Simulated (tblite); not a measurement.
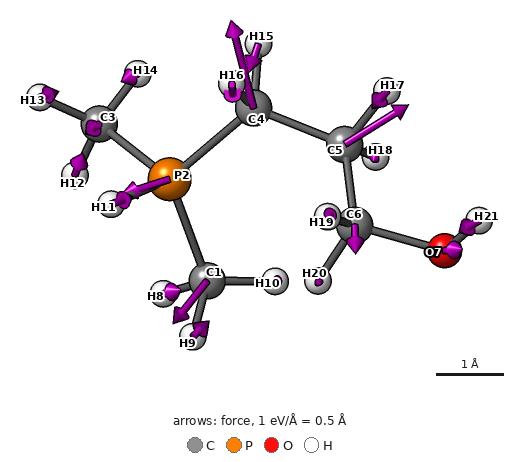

Starting geometry of C5H14OP (charge +1) with the computed forces as purple arrows. The picture is a ball-and-stick view, seen at a tilt.

These are results of tblite 0.8.0, GFN2-xTB geometry optimisation, gas phase, not measurements. 

Q: Is this structure relaxed? If not, where do the atoms go?

A: It isn't relaxed: the largest force vector, on C4, is 3.01 eV/Å. The final displacements have little in common with the starting forces (cosine between the two patterns 0.11). H21 moves most after the best rigid fit: 3.12 Å. By element the largest moves are H 3.12 Å, O 2.31 Å, C 0.55 Å, P 0.35 Å. Some distances before and after: P2–O7 4.577 → 2.452 Å, P2–H11 1.438 → 1.371 Å, C4–H16 1.148 → 1.094 Å, C4–C5 1.476 → 1.525 Å. Bond angles that change, for instance: P2–C1–H10 116.3° → 107.9°, C3–P2–C4 112.9° → 104.5°, C4–P2–H11 107.9° → 115.2°. Groups turn about C5–C6 by about 130°, C6–O7 by about 90°, C1–P2 by about 40°. After 252 geometry steps the energy has fallen by 1.258 eV.

Time and hardware: the GFN2-xTB geometry optimisation behind this (21 atoms in its input) took 1.5 s of wall time on one thread of Arm Neoverse V2, with a peak memory of 0.18 GiB. The host was shared with other jobs, which can slow a run.
